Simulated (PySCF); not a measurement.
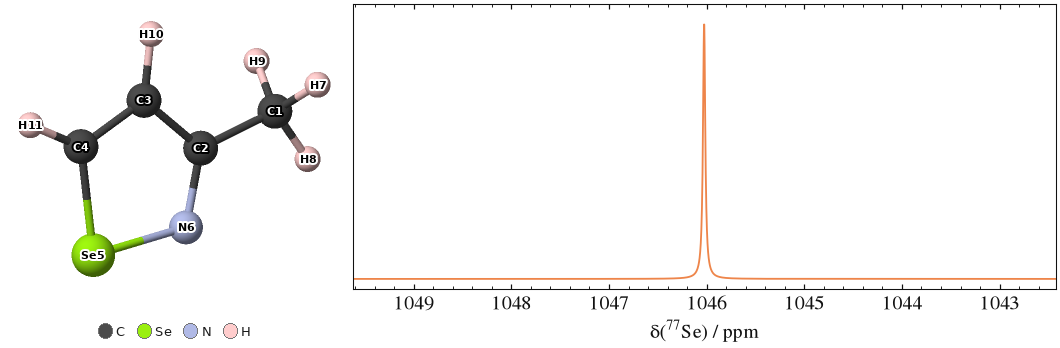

Spectrum and numbered structure of C₄H₅NSe, SMILES Cc1cc[se]n1. GIAO shifts, PBE0/pcSseg-1, PySCF, at a PBE0-D3(BJ)/def2-SVP geometry (no frequency check), against Me₂Se for ⁷⁷Se computed at the same level. Gas phase, fully decoupled, line heights follow the number of nuclei, widths are arbitrary (no quadrupolar broadening); values of one conformer, averaged over methyl-type rotors and exact or near symmetry.

Where does the ⁷⁷Se line lie?

At 1046.0 ppm (Se5).

Note: relativity, spin-orbit coupling included, is left out, which matters for Se nuclei and their neighbours.

Cost: the PBE0/pcSseg-1 NMR shielding run behind this (11 atoms in its input) took 13 s (wall time) on one thread of Arm Neoverse V1, with a peak memory of 0.69 GiB. The host was shared with other jobs, which can slow a run.
